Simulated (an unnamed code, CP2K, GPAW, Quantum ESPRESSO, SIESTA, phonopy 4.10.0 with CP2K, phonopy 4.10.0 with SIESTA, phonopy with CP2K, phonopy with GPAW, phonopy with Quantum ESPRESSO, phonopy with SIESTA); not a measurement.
# MgTlBr3 (Pm-3m): zone-centre modes from displaced atoms, part 3 of 3

Is this structure of MgTlBr3 (Pm-3m) stable at the zone centre, and do the programs agree?

Quantum ESPRESSO 7.5; DFT LDA, plane waves, GBRV ultrasoft pseudopotentials (first level; the others are named where they enter).

So far, highest optical zone-centre mode (no LO-TO term) (cm⁻¹): step 5 (force constants by phonopy, Quantum ESPRESSO LDA (own cell)) 257; step 8 (force constants by phonopy, GPAW LDA (own cell)) 255.

The structure was built from a prototype and need not be the compound's stable phase.

**12. Force constants by phonopy, SIESTA LDA TZP (own cell)**

Level of this step: DFT LDA, numerical atomic orbitals (TZP), PseudoDojo norm-conserving pseudopotentials converted to PSML (phonopy 4.10.0 with SIESTA).

The input, phonons.py:

```python
import numpy as np
import phonopy

ph = phonopy.load('phonopy_disp.yaml', produce_fc=False, is_nac=False)
f = np.load('forces.npy')
ph.forces = f - f.mean(axis=1, keepdims=True)
ph.produce_force_constants()
ph.symmetrize_force_constants()
ph.run_qpoints([[0, 0, 0]])
print('THz', np.round(ph.qpoints.frequencies[0], 3))
ph.set_irreps([0, 0, 0], degeneracy_tolerance=0.05)
ph.show_irreps()
```

On the command line:

```console
$ python phonons.py
```

What it wrote:

```text
THz [-0.549 -0.549 -0.549 -0.    -0.     0.     0.93   0.93   0.93   1.675
  1.675  1.675  8.523  8.523  8.523]

-------------------------------
  Irreducible representations
-------------------------------
q-point: [0. 0. 0.]
Point group: m-3m
Point group at q-point: m-3m

Original rotation matrices:

     1         2         3         4         5         6
 --------  --------  --------  --------  --------  --------
  1  0  0  -1  0  0   0 -1  0   0  1  0  -1  0  0   1  0  0
  0  1  0   0 -1  0   1  0  0  -1  0  0   0 -1  0   0  1  0
  0  0  1   0  0 -1   0  0  1   0  0 -1   0  0  1   0  0 -1

     7         8         9        10        11        12
 --------  --------  --------  --------  --------  --------
[...]
13        14        15        16        17        18
 --------  --------  --------  --------  --------  --------
[...]
37        38        39        40        41        42
[...]
43        44        45        46        47        48
[...]
Transformation matrix:

 1.000  0.000  0.000
 0.000  1.000  0.000
[...]
C2        sgd       C3        S6        C4        S4
[...]
C3        S6        C2        sgd       C3        S6
[...]
C4        S4        C3        S6        C4        S4
[...]
C3        S6        C2        sgd       C3        S6
 --------  --------  --------  --------  --------  --------
[...]
C2        sgd       C3        S6        C4        S4
 --------  --------  --------  --------  --------  --------
[...]
0  0 -1   0  0  1   0  0 -1   0  0  1   0  0 -1   0  0  1
  0 -1  0   0  1  0  -1  0  0   1  0  0   0  1  0   0 -1  0

Character table:

  1 (  -0.549): T1u
    ( 3,   0.0) ( 3, 180.0) ( 1,   0.0) ( 1, 180.0) ( 1, 180.0) ( 1,   0.0)
    ( 1,   0.0) ( 1, 180.0) ( 1, 180.0) ( 1,   0.0) ( 1, 180.0) ( 1,   0.0)
    ( 1, 180.0) ( 1,   0.0) ( 1, 180.0) ( 1,   0.0) ( 0,   0.0) ( 0,   0.0)
[...]
4 (  -0.000): T1u
[...]
7 (   0.930): T2u
[...]
10 (   1.675): T1u
[...]
13 (   8.523): T1u
[...]
( 0,   0.0) ( 0,   0.0) ( 1, 180.0) ( 1,   0.0) ( 0,   0.0) ( 0,   0.0)
    ( 1, 180.0) ( 1,   0.0) ( 0,   0.0) ( 0,   0.0) ( 1,   0.0) ( 1, 180.0)
```

Numbers from this step:

```yaml
highest_optical_zone_centre_mode_no_lo_to_term: 284.3 cm⁻¹
lowest_optical_zone_centre_mode: -18.31 cm⁻¹
```

No LO-TO term; unit eigenvectors of the mass-weighted matrix. Modes at Γ, with each element's share of the kinetic energy (negative means imaginary):

```
mode  frequency (cm⁻¹)  symmetry  Tl %  Mg %  Br %
   1             -18.3       T1u    47     0    52
   2             -18.3       T1u    47     0    52
   3             -18.3       T1u    47     0    52
   4               0.0       T1u    44     5    51
   5               0.0       T1u    44     5    51
   6               0.0       T1u    44     5    51
   7              31.0       T2u     0     0   100
   8              31.0       T2u     0     0   100
   9              31.0       T2u     0     0   100
  10              55.9       T1u     9    31    60
  11              55.9       T1u     9    31    60
  12              55.9       T1u     9    31    60
  13             284.3       T1u     0    64    36
  14             284.3       T1u     0    64    36
  15             284.3       T1u     0    64    36
```

The highest optical mode goes from 257 cm⁻¹ in the first level to 284 cm⁻¹, in a cell 1.2 % smaller, far more than the cell should explain.

**13. Side by side: Quantum ESPRESSO LDA GBRV ultrasoft 45 (own cell) and SIESTA LDA TZP (own cell)**

Numbers from this step:

```
root-mean-square difference : 18.93 cm⁻¹
largest difference          : 27.3 cm⁻¹
```

Optical modes, paired by symmetry label. Frequencies side by side, by row:

```
q (reciprocal lattice)  mode  Quantum ESPRESSO LDA GBRV ultrasoft 45 (own cell) (cm⁻¹)  SIESTA LDA TZP (own cell) (cm⁻¹)
                 0 0 0     1                                                    -26.45                            -18.31
                 0 0 0     2                                                    -26.45                            -18.31
                 0 0 0     3                                                    -26.45                            -18.31
                 0 0 0     7                                                     43.22                             31.03
                 0 0 0     8                                                     43.22                             31.03
                 0 0 0     9                                                     43.22                             31.03
                 0 0 0    10                                                     77.64                             55.87
                 0 0 0    11                                                     77.64                             55.87
                 0 0 0    12                                                     77.64                             55.87
                 0 0 0    13                                                       257                             284.3
                 0 0 0    14                                                       257                             284.3
                 0 0 0    15                                                       257                             284.3
```

The largest difference on the solved modes is 27.3 cm⁻¹, 11 % of the first level's highest frequency, on a mode that goes from 257 to 284 cm⁻¹.

**14. Forces on displaced atoms, CP2K GFN1-xTB**

Extended tight binding keeps a minimal basis and fitted matrix elements, to save cost against DFT; its parameters were fitted to molecules.

This step: GFN1-xTB tight binding, periodic (CP2K 2026.2).

The input, forces.py:

```python
import os
import numpy as np
from ase.io import read, write
from ase.calculators.cp2k import CP2K
from glob import glob

INP = '''&FORCE_EVAL
 &DFT
  &QS
   METHOD xTB
   EPS_DEFAULT 1E-12
   &XTB
    GFN_TYPE 1
    DO_EWALD T
    CHECK_ATOMIC_CHARGES F
   &END
  &END
  &POISSON
   &EWALD
    EWALD_TYPE SPME
    ALPHA 1.0
    GMAX 75
   &END
  &END
  &KPOINTS
   SCHEME MONKHORST-PACK 4 4 4
   GAMMA_CENTERED T
  &END
  &SCF
   EPS_SCF 1E-6
   SCF_GUESS ATOMIC
   ADDED_MOS 10
   &DIAGONALIZATION
   &END
   &MIXING
    METHOD BROYDEN_MIXING
    ALPHA 0.2
    NBUFFER 10
   &END
   &SMEAR
    METHOD FERMI_DIRAC
    ELECTRONIC_TEMPERATURE 300
   &END
  &END
 &END
&END'''

def calculator(label):
    return CP2K(command='mpirun -n 4 cp2k.psmp -s', label=label, xc=None, basis_set=None, basis_set_file=None, potential_file=None,
                pseudo_potential=None, cutoff=None, max_scf=200, poisson_solver=None, stress_tensor=False, print_level='MEDIUM', inp=INP)

forces = []
for name in sorted(glob('POSCAR-*')):
    atoms = read(name, format='vasp')
    atoms.calc = calculator(name.replace('POSCAR', 'disp'))
    forces.append(atoms.get_forces())
    print(name, 'energy', round(atoms.get_potential_energy(), 6), 'eV  largest force', round(float(abs(forces[-1]).max()), 5), 'eV/A', flush=True)
    atoms.calc.close()
np.save('forces.npy', np.array(forces))
```

The input, POSCAR:

```
Tl Mg Br
 1.0000000000000000
     5.1400722999999973    0.0000000000000000    0.0000000000000000
     0.0000000000000000    5.1400722999999973    0.0000000000000000
     0.0000000000000000    0.0000000000000000    5.1400722999999973
 Tl  Mg  Br 
   1   1   3
Direct
  0.0000000000000000  0.0000000000000000  0.0000000000000000
  0.5000000000000000  0.5000000000000000  0.5000000000000000
  0.5000000000000000  0.5000000000000000  0.0000000000000000
  0.5000000000000000  0.0000000000000000  0.5000000000000000
  0.0000000000000000  0.5000000000000000  0.5000000000000000
```

The input, displace.py:

```python
import phonopy
from phonopy.interface.calculator import read_crystal_structure, write_supercells_with_displacements

cell, info = read_crystal_structure('POSCAR', interface_mode='vasp')
ph = phonopy.Phonopy(cell, supercell_matrix=[1, 1, 1], primitive_matrix='P')
ph.generate_displacements(distance=0.03)
write_supercells_with_displacements('vasp', ph.supercell, ph.supercells_with_displacements)
ph.save('phonopy_disp.yaml')
print(len(ph.supercells_with_displacements), 'displaced supercells of', len(ph.supercell), 'atoms')
```

On the command line:

```console
$ python displace.py
$ python forces.py
```

What it wrote:

```text
POSCAR-001 energy -377.228041 eV  largest force 0.04271 eV/A
POSCAR-002 energy -377.225157 eV  largest force 0.16633 eV/A
POSCAR-003 energy -377.225406 eV  largest force 0.18809 eV/A
```

Worked out from the results:

```yaml
net_force_left_over_by_displaced_cell: 0, 0, 0 eV/Å
```

The largest force components lie between 0.043 and 0.19 eV/Å.

**15. From forces to phonons, CP2K GFN1-xTB**

phonons.py is that of step 12.

On the command line:

```console
$ python phonons.py
```

What it wrote:

```text
THz [-1.979 -1.979 -1.979 -0.    -0.     0.     0.771  0.771  0.771  2.888
  2.888  2.888  8.517  8.517  8.517]

-------------------------------
  Irreducible representations
-------------------------------
q-point: [0. 0. 0.]
Point group: m-3m
Point group at q-point: m-3m

Original rotation matrices:

     1         2         3         4         5         6
 --------  --------  --------  --------  --------  --------
  1  0  0  -1  0  0   0 -1  0   0  1  0  -1  0  0   1  0  0
  0  1  0   0 -1  0   1  0  0  -1  0  0   0 -1  0   0  1  0
  0  0  1   0  0 -1   0  0  1   0  0 -1   0  0  1   0  0 -1

     7         8         9        10        11        12
 --------  --------  --------  --------  --------  --------
[...]
13        14        15        16        17        18
 --------  --------  --------  --------  --------  --------
[...]
37        38        39        40        41        42
[...]
43        44        45        46        47        48
[...]
Transformation matrix:

 1.000  0.000  0.000
 0.000  1.000  0.000
[...]
C2        sgd       C3        S6        C4        S4
[...]
C3        S6        C2        sgd       C3        S6
[...]
C4        S4        C3        S6        C4        S4
[...]
C3        S6        C2        sgd       C3        S6
 --------  --------  --------  --------  --------  --------
[...]
C2        sgd       C3        S6        C4        S4
 --------  --------  --------  --------  --------  --------
[...]
0  0 -1   0  0  1   0  0 -1   0  0  1   0  0 -1   0  0  1
  0 -1  0   0  1  0  -1  0  0   1  0  0   0  1  0   0 -1  0

Character table:

  1 (  -1.979): T1u
    ( 3,   0.0) ( 3, 180.0) ( 1,   0.0) ( 1, 180.0) ( 1, 180.0) ( 1,   0.0)
    ( 1,   0.0) ( 1, 180.0) ( 1, 180.0) ( 1,   0.0) ( 1, 180.0) ( 1,   0.0)
    ( 1, 180.0) ( 1,   0.0) ( 1, 180.0) ( 1,   0.0) ( 0,   0.0) ( 0,   0.0)
[...]
4 (  -0.000): T1u
[...]
7 (   0.771): T2u
[...]
10 (   2.888): T1u
[...]
13 (   8.517): T1u
[...]
( 0,   0.0) ( 0,   0.0) ( 1, 180.0) ( 1,   0.0) ( 0,   0.0) ( 0,   0.0)
    ( 1, 180.0) ( 1,   0.0) ( 0,   0.0) ( 0,   0.0) ( 1,   0.0) ( 1, 180.0)
```

Worked out from the results:

```
highest optical zone-centre mode (no LO-TO term) : 284.1 cm⁻¹
lowest optical zone-centre mode                  : -66.03 cm⁻¹
```

No LO-TO term; unit eigenvectors of the mass-weighted matrix. The modes at Γ (shares of kinetic energy by element, %) (negative means imaginary):

```
mode  frequency (cm⁻¹)  symmetry  Tl %  Mg %  Br %
   1             -66.0       T1u    52     0    47
   2             -66.0       T1u    52     0    47
   3             -66.0       T1u    52     0    47
   4               0.0       T1u    44     5    51
   5               0.0       T1u    44     5    51
   6               0.0       T1u    44     5    51
   7              25.7       T2u     0     0   100
   8              25.7       T2u     0     0   100
   9              25.7       T2u     0     0   100
  10              96.3       T1u     4    28    68
  11              96.3       T1u     4    28    68
  12              96.3       T1u     4    28    68
  13             284.1       T1u     0    67    33
  14             284.1       T1u     0    67    33
  15             284.1       T1u     0    67    33
```

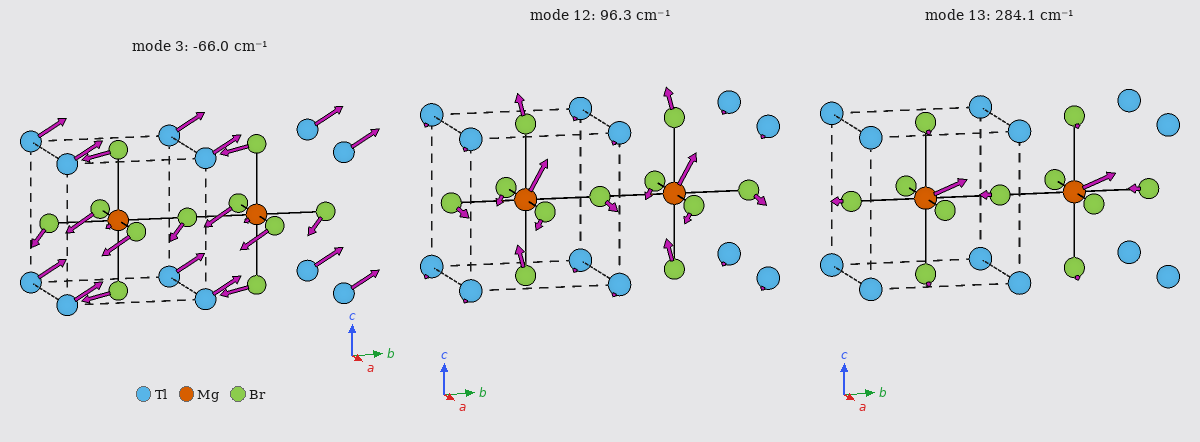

Displacement patterns of modes 3, 12 and 13 at Γ; arrows are exaggerated. 1×2×1 cells are drawn. Some periodic images of atoms are drawn too.

The highest optical mode goes from 257 cm⁻¹ in the first level to 284 cm⁻¹ in the same cell, which was relaxed with LDA and not with GFN1-xTB.

**16. The two compared: Quantum ESPRESSO LDA GBRV ultrasoft 45 (own cell) and CP2K GFN1-xTB**

Worked out from the results:

```
root-mean-square difference : 27.19 cm⁻¹
largest difference          : 39.58 cm⁻¹
```

Optical modes, paired by symmetry label. Frequencies side by side, by row:

```
q (reciprocal lattice)  mode  Quantum ESPRESSO LDA GBRV ultrasoft 45 (own cell) (cm⁻¹)  CP2K GFN1-xTB (cm⁻¹)
                 0 0 0     1                                                    -26.45                -66.03
                 0 0 0     2                                                    -26.45                -66.03
                 0 0 0     3                                                    -26.45                -66.03
                 0 0 0     7                                                     43.22                 25.71
                 0 0 0     8                                                     43.22                 25.71
                 0 0 0     9                                                     43.22                 25.71
                 0 0 0    10                                                     77.64                 96.34
                 0 0 0    11                                                     77.64                 96.34
                 0 0 0    12                                                     77.64                 96.34
                 0 0 0    13                                                       257                 284.1
                 0 0 0    14                                                       257                 284.1
                 0 0 0    15                                                       257                 284.1
```

The largest difference on the solved modes is 39.6 cm⁻¹, 15 % of the first level's highest frequency, on a mode that goes from 26i to 66i cm⁻¹.

**17. All levels side by side**

Results are set side by side.

Optical modes at the zone centre, no LO-TO term. Levels:

```
                                            level  volume (Å³/atom)  highest (cm⁻¹)  median (cm⁻¹)  lowest optical (cm⁻¹)  imaginary modes
Quantum ESPRESSO LDA GBRV ultrasoft 45 (own cell)             27.16             257           60.4                  -26.4                3
                          GPAW LDA 650 (own cell)             27.24           254.8             60                  -28.1                3
                        SIESTA LDA TZP (own cell)             26.83           284.3           43.5                  -18.3                3
                                    CP2K GFN1-xTB             27.16           284.1             61                    -66                3
```

The highest mode spans 254.8 to 284.3 cm⁻¹ over the rows.

**18. What came out**

```yaml
space_group_after_relaxation: Pm-3m
highest_and_lowest_optical_mode_quantum_espresso_lda_gbrv_ultrasoft_45_own_cell: 257 and -26 cm⁻¹
highest_and_lowest_optical_mode_gpaw_lda_650_own_cell: 255 and -28 cm⁻¹
highest_and_lowest_optical_mode_siesta_lda_tzp_own_cell: 284 and -18 cm⁻¹
highest_and_lowest_optical_mode_cp2k_gfn1_xtb: 284 and -66 cm⁻¹
highest_optical_zone_centre_mode_no_lo_to_term_first_level: 257 cm⁻¹
```

What this shows: With Quantum ESPRESSO LDA the optical modes of MgTlBr3 at the zone centre run from 26i to 257 cm⁻¹, so the structure is a saddle point at this level. Without the LO-TO term the highest polar mode is the transverse one. In the first level's cell, CP2K GFN1-xTB misses Quantum ESPRESSO LDA GBRV ultrasoft 45 by 11 % of its highest frequency (root mean square). Each in its own relaxed cell, GPAW LDA 650 misses Quantum ESPRESSO LDA GBRV ultrasoft 45 by 0.55 %, and SIESTA LDA TZP, the farthest, misses it by 7.4 % of its highest frequency (root mean square). Of the further levels GPAW LDA 650 (own cell) and SIESTA LDA TZP (own cell) stand closest, 7.7 % apart by the same measure. Imaginary modes count as negative numbers here; near zero a small change of the force constants moves a frequency far, so these shares overstate differences in soft modes and another measure could rank the levels otherwise. Where modes are paired by rank, a crossing of modes can hide larger changes than these shares show. Every level has imaginary modes at the zone centre, so this structure is a saddle point. No LO-TO term was added to the displaced-cell results, so polar modes near Γ lack their splitting. Fitted and semiempirical models are trusted only near the systems that they were fitted to. These are harmonic frequencies at zero temperature: anharmonic shifts and linewidths and thermal expansion are left out. Spin-orbit coupling is left out, which can matter for the heavy elements here. The unnamed code's run uses PAW files made for PBE under another functional. The structure is a hypothetical one, built on a prototype.

[Host names and launcher messages were left out of these logs when they were recorded.]

[Logs are printed without paths, hosts, clocks, repeated set-up lines and the standing remarks that a program may print on its own settings, such as how far it seeks lower states.]

[Hosts, paths, dates, database ids (printed as entryN), source tags and the programs' standing remarks are cut or masked in the printed files.]
